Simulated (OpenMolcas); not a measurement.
# YCl3 (yttrium trichloride), step by step

Wanted: a single-point energy (HF/ANO-R0), then a single-point energy (CASSCF(8,8)/ANO-R1), then the energy (CASPT2(8,8)/ANO-R1) of YCl3 (yttrium trichloride). 

Program for the calculation: OpenMolcas 26.06.

### 1 The system as given

YCl3: 4 atoms, total charge 0, spin state singlet. SMILES: `[Cl][Y]([Cl])[Cl]`. Geometry: relaxed at PBE0-D4/def2-TZVP.

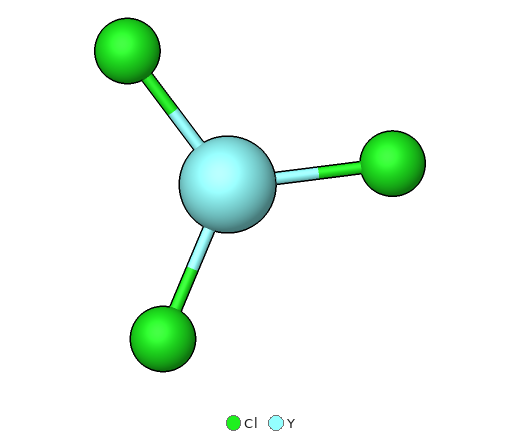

The structure, seen from a chosen angle (chlorine green, yttrium teal).

### 2 The energy at HF/ANO-R0 (sfX2C) (run 1)

Input file mol.xyz:

```xyz
4

Cl    -1.812390    -0.992790     1.286260
Y     -0.000090    -0.000010     0.000190
Cl     2.291710    -0.738640     0.355530
Cl    -0.479250     1.731440    -1.641970
```

Input file step1.input:

```
* Cl3Y Hartree-Fock

&GATEWAY
  Coord
  mol.xyz
  Basis
  ANO-R0
  Group
  NoSym

&SEWARD

&SCF
  PrOrbitals
  0
```

Started as:

```console
export MOLCAS_MEM=1860
pymolcas step1.input > step1.log
```

What it wrote:

```text
--- Start Module: gateway ---
[...]
--- Stop Module: gateway /rc=_RC_ALL_IS_WELL_ ---
--- Start Module: seward ---
[...]
      Basis functions           51
--- Stop Module: seward /rc=_RC_ALL_IS_WELL_ ---
[...]
--- Start Module: scf ---
[...]
       Convergence after   9 Iterations
[...]
::    Total SCF energy                              -4765.8647606819
[...]
      Total spin, S                                     0.0000000000
[...]
      Total electronic charge=   90.000000
      Total            charge=   -0.000000
[...]
      Dipole Moment (debye):
      Origin of the operator (angstrom)=   -0.0000   -0.0000    0.0001
                   X= -7.2736E-04               Y=  1.4564E-04               Z=  1.8795E-03           Total=  2.0206E-03
      Quadrupole Moment (debye*angstrom):
[...]
--- Stop Module: scf /rc=_RC_ALL_IS_WELL_ ---
[...]
```

Run time: 5.4 s. Hardware: 1 thread of Arm Neoverse V1, shared host; peak memory 0.41 GiB.

### 3 The energy at CASSCF(8,8)/ANO-R1 (sfX2C, RICD fitting) (run 2)

mol.xyz is that of step 2.

Input file step2.inp:

```
&GATEWAY
Coord = mol.xyz
Basis = ANO-R0
Group = NoSym
&SEWARD
&RASSCF
FileOrb = $CurrDir/step1.ScfOrb
Spin = 1
Nactel = 8 0 0
Inactive = 41
Ras2 = 8
OrbListing = Nothing
>>> COPY $Project.RunFile RUNFIL1
>>> COPY $Project.RasOrb INPORB
&GATEWAY
Coord = mol.xyz
Basis = ANO-R1
Group = NoSym
RICD
&SEWARD
>>> COPY $Project.RunFile RUNFIL2
&EXPBAS
&RASSCF
FileOrb = $Project.ExpOrb
Spin = 1
Nactel = 8 0 0
Inactive = 41
Ras2 = 8
OrbListing = Nothing
```

Started as:

```console
export MOLCAS_MEM=1860
pymolcas step2.inp > step2.log
```

What it wrote:

```text
[...]
      Basis functions           51
[...]
      Number of active orbitals                  8
[...]
      Spin quantum number                      0.0
[...]
      Active orbitals                            8
[...]
      Number of CSFs                          1764
[...]
      Number of root(s) required                 1
[...]
      Convergence after 82 iterations
[...]
      printout of CI-coefficients larger than  0.05 for root  1
      energy=   -4765.897956
      conf/sym  11111111     Coeff  Weight
             1  22220000  -0.99269 0.98544
      Natural orbitals and occupation numbers for root  1
      sym 1:   1.989245   1.992684   1.992508   1.996276   0.005611   0.006291   0.006690   0.010695
      ************************************************************************************************************************
      *                                                    Final results                                                     *
[...]
::    RASSCF root number  1 Total energy:  -4765.89795637
[...]
      Basis functions           93
[...]
      Convergence after 37 iterations
[...]
      Natural orbitals and occupation numbers for root  1
      sym 1:   1.985136   1.985153   1.980185   1.998708   0.013349   0.013131   0.013136   0.011202
      ************************************************************************************************************************
      *                                                    Final results                                                     *
[...]
::    RASSCF root number  1 Total energy:  -4766.18676745
[...]
      Dipole Moment (debye):
      Origin of the operator (angstrom)=   -0.0000   -0.0000    0.0001
                   X=  4.4254E-03               Y=  1.8750E-03               Z= -8.6196E-04           Total=  4.8829E-03
      Quadrupole Moment (debye*angstrom):
[...]
```

Run time: 38 s. Hardware: 1 thread of Arm Neoverse V1, shared host; peak memory 0.41 GiB.

### 4 The energy at CASPT2(8,8)/ANO-R1 (sfX2C, RICD fitting, ipea shift 0.25 Eh, pt2 variant SS) (run 3)

mol.xyz is that of step 3.

Input file step3.input:

```
&GATEWAY
  Coord = mol.xyz
  Basis = ANO-R1
  Group = NoSym
  RICD

&SEWARD

&RASSCF
  FileOrb = $CurrDir/step2.RasOrb
  Spin = 1
  Nactel = 8 0 0
  Inactive = 41
  Ras2 = 8
  OrbListing = Nothing

&CASPT2
  Imaginary = 0.2
```

Started as:

```console
export MOLCAS_MEM=1860
pymolcas step3.input > step3.log
```

What it wrote:

```text
--- Start Module: gateway ---
[...]
--- Stop Module: gateway /rc=_RC_ALL_IS_WELL_ ---
[...]
      Basis functions           93
[...]
--- Start Module: rasscf ---
[...]
      Number of active orbitals                  8
[...]
      Spin quantum number                      0.0
[...]
      Active orbitals                            8
[...]
      Number of CSFs                          1764
[...]
      Number of root(s) required                 1
[...]
      Convergence after  5 iterations
[...]
      printout of CI-coefficients larger than  0.05 for root  1
      energy=   -4766.186767
      conf/sym  11111111     Coeff  Weight
             1  22220000   0.98734 0.97485
           136  2uu2dd00  -0.05146 0.00265
           143  u2u2d0d0  -0.05140 0.00264
      Natural orbitals and occupation numbers for root  1
      sym 1:   1.985136   1.985153   1.980185   1.998708   0.013349   0.013131   0.013136   0.011201
      ************************************************************************************************************************
      *                                                    Final results                                                     *
[...]
::    RASSCF root number  1 Total energy:  -4766.18676745
[...]
      Total electronic charge=   90.000000
      Total            charge=   -0.000000
[...]
      Dipole Moment (debye):
      Origin of the operator (angstrom)=   -0.0000   -0.0000    0.0001
                   X=  4.4262E-03               Y=  1.8839E-03               Z= -8.5549E-04           Total=  4.8859E-03
      Quadrupole Moment (debye*angstrom):
[...]
--- Stop Module: rasscf /rc=_RC_ALL_IS_WELL_ ---
[...]
--- Start Module: caspt2 ---
[...]
      E2 (Variational):          -0.5126760265
      Total energy:           -4766.6994434732
[...]
      Reference weight:           0.82907
[...]
::    CASPT2 Root  1     Total energy:  -4766.69944347
[...]
```

Wall time 18 s (1 thread of Arm Neoverse V1, shared host); peak memory 0.25 GiB.

### 5 What came out

| quantity | value |
| --- | --- |
| run 1, HF/ANO-R0: total energy | -4765.86476 Eh |
| run 1, HF/ANO-R0: dipole moment | 0.00 D |
| run 1, HF/ANO-R0: HOMO energy | -10.23 eV |
| run 1, HF/ANO-R0: LUMO energy | 0.21 eV |
| run 1, HF/ANO-R0: HOMO–LUMO gap | 10.44 eV |
| run 2, CASSCF(8,8)/ANO-R1: total energy | -4766.18677 Eh |
| run 2, CASSCF(8,8)/ANO-R1: dipole moment (CASSCF density) | 0.00 D |
| run 3, CASPT2(8,8)/ANO-R1: total energy | -4766.69944 Eh |
| run 3, CASPT2(8,8)/ANO-R1: dipole moment (CASSCF density) | 0.00 D |
